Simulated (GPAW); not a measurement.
## Mo chain with one Se atom in line: current against bias, fitted and tested on a withheld row

System: Mo chain with one Se atom in line, 14 Mo and 1 Se in the cell. Cell as run: a = 9.000, b = 9.000, c = 33.730 Å, angles 90.0, 90.0, 90.0°, 15 atoms. From the study “Ballistic transport through a Mo chain with one Se atom in line, cheap and dear”.

Method: GPAW LCAO, PAW setups; Landauer transmission from Green's functions with principal layers (ASE), zero bias; GPAW LCAO, PAW setups; Landauer transmission from Green's functions with principal layers (ASE), zero bias (GPAW 26.7.0). Settings shared by all rows: DZP basis, PBE, grid spacing 0.2 Å, smearing width 0.1 eV, energies (-2, 2, 0.05) eV, broadening 0.0001 eV, 1×1×3 SCF mesh, 10 k-points along the leads, period 11.25 Å, temperature 77 K. The geometry was built from estimated bond lengths and not relaxed, so the numbers describe this model structure. The run had no spin polarisation, so a magnetic state, which chains and small molecules with open shells often have, wasn't tested. The currents use the zero-bias T(E) throughout, which holds only while the bias is small against the distance to the nearest feature.

Current through one cell, from the zero-bias transmission. not self-consistent under bias; the bias window is split evenly.

The table, with one value held back:

```
bias (V)  current (μA)
     0.1          14.1
     0.2          28.2
     0.5             ?
       1         139.8
     1.5         208.1
       2         274.8
```

Choose a law, fit it, and give the withheld current (bias = 0.5 V).

**Law.** With a transmission fixed at zero bias and a window split evenly, the current is odd in the bias: the first term is the conductance and the next ones follow the change of the transmission across the window. In symbols, I = c1 V + c3 V³ + c5 V⁵, with current in μA.

**Fit.** Least squares on 5 rows gives c1 = 140.804, c3 = -1.0187 and c5 = 0.042015.

```
bias (V)  computed     fit  computed − fit
     0.1      14.1   14.08            0.02
     0.2      28.2   28.15            0.05
       1     139.8  139.83           -0.03
     1.5     208.1  208.09            0.01
       2     274.8  274.80            0.00
```

In this fit the linear term is a conductance of 1.82 G₀ (G₀ = 77.48 μS).

**Prediction.** At bias = 0.5 V the law predicts 70.28 μA. The computed value is 70.3 μA, within one unit of its last digit of the prediction. The row lies between fitted rows, so this is an interpolation. The miss is of the size of the rounding of the printed values.

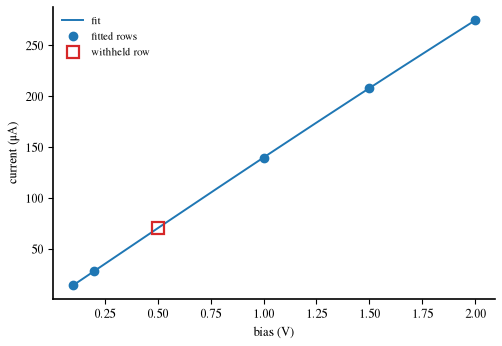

The rows, the fitted law and the withheld row.

The run (GPAW, transmission, PBE, LCAO, Mo14Se, 15 atoms, k-mesh 1×1×3, basis dzp, transverse mesh 1×1) took 3 min on 1 thread of Arm Neoverse V2, shared host.

[Logs are printed without paths, hosts, clocks, repeated set-up lines and the standing remarks that a program may print on its own settings, such as how far it seeks lower states.]

[Hosts, paths, dates, database ids (printed as entryN), source tags and the programs' standing remarks are cut or masked in the printed files.]
